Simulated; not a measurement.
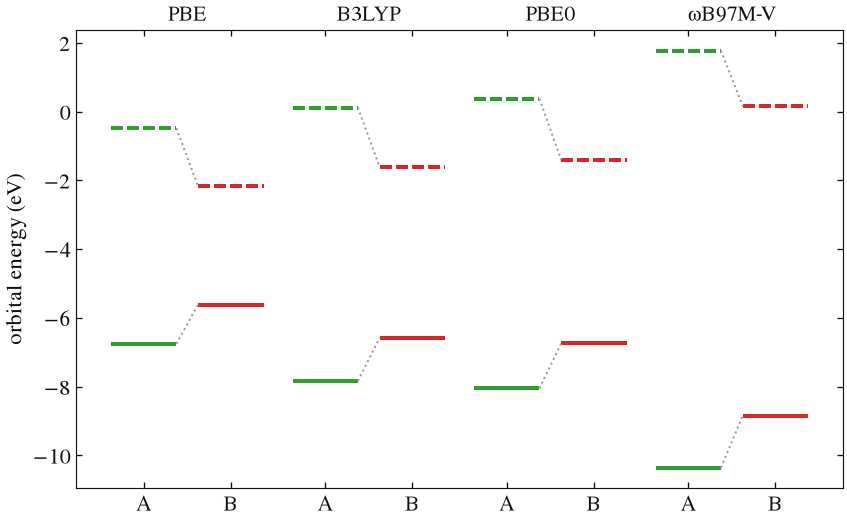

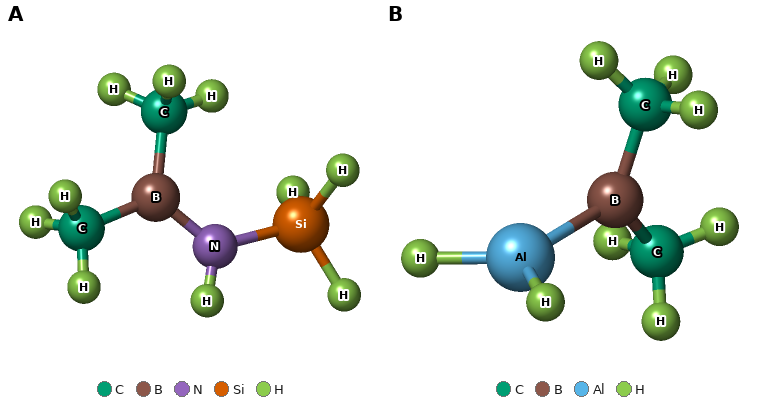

One change: A, C₂H₁₀BNSi (SMILES CB(C)N[SiH3]), becomes B, C₂H₈AlB (SMILES C[B](C)[AlH2]). SiNH₄ (bound through N) on B is replaced by AlH₂. HOMO (solid) and LUMO (dashed) computed in def2-TZVPP at PBE0-D4/def2-TZVP geometries, both minima by their frequencies, gas phase. Empty levels above zero depend strongly on the basis.

What does the change do to HOMO and LUMO?

PBE: the HOMO rises by 1.15 eV, the LUMO falls by 1.69 eV, and the separation goes from 6.27 to 3.43 eV. B3LYP: the HOMO rises by 1.26 eV, the LUMO falls by 1.73 eV, and the separation goes from 7.94 to 4.96 eV. PBE0: the HOMO rises by 1.31 eV, the LUMO falls by 1.78 eV, and the separation goes from 8.42 to 5.33 eV. ωB97M-V: the HOMO rises by 1.51 eV, the LUMO falls by 1.62 eV, and the separation goes from 12.13 to 8.99 eV.

Do the functionals agree on the effect?

They agree on the direction for both levels; the HOMO shift lies between 1.15 and 1.51 eV and the LUMO shift between −1.78 and −1.62 eV, while the separations themselves differ by up to 5.9 eV between functionals.

Note: one conformer of each flexible molecule.
